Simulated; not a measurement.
```yaml
atoms:
  - { symbol: Ga, position_ang: [-0.0038, 0.2494, -0.0624] }
  - { symbol: H, position_ang: [0.0147, 0.3051, 1.5026] }
  - { symbol: Cl, position_ang: [1.9066, 0.5744, -1.0506] }
  - { symbol: H, position_ang: [-1.2289, 0.0058, -0.9920] }
  - { symbol: N, position_ang: [0.4586, -2.4747, 1.4035] }
  - { symbol: H, position_ang: [-0.2936, -2.8155, 0.8340] }
  - { symbol: H, position_ang: [1.3260, -2.4858, 0.8994] }
  - { symbol: H, position_ang: [0.2592, -1.5363, 1.7702] }
```

Not at a stationary point (largest force 1.5 eV/Å).

Method: RHF/def2-SVP.

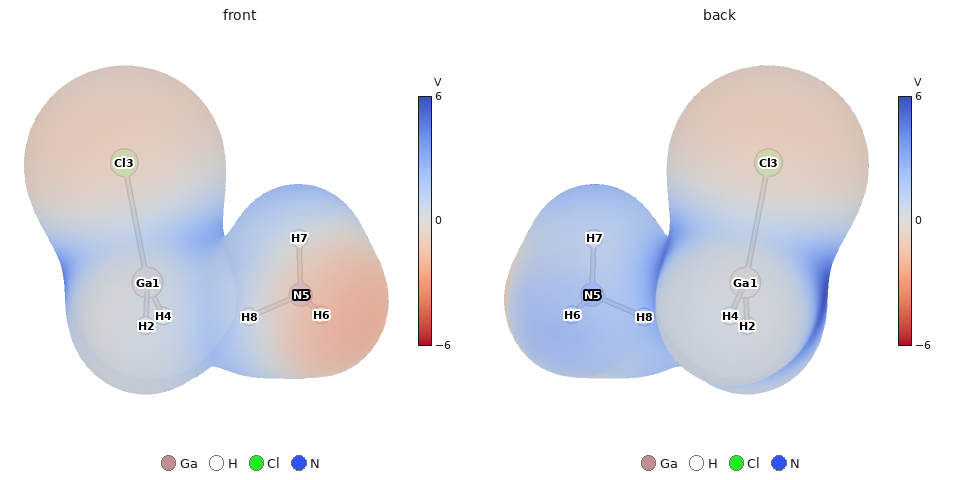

ClGaH2···NH3. The electrostatic potential painted on the density surface at 0.004 e/bohr³, seen from the front and from behind; red is negative and blue positive.

> Which sites attract a positive test charge, and which a negative one?

A positive charge is drawn to the negative regions and a negative charge to the positive ones. The most negative region (about −2.1 V) lies over N5, the most positive (about +5.4 V) over Ga1. N5 is a likely acceptor of a hydrogen bond.

Time and hardware: the run behind this (8 atoms in its input) took 26 s of wall time on one thread of Arm Neoverse V1, with a peak memory of 0.17 GiB. Launch command: `dft run input.yaml --threads 1 --pin off --max-ram 2048MiB --backend cpu --events-out ev --progress --plain --runs-dir out`. The host was shared, so the time is rough. The program was a development build.
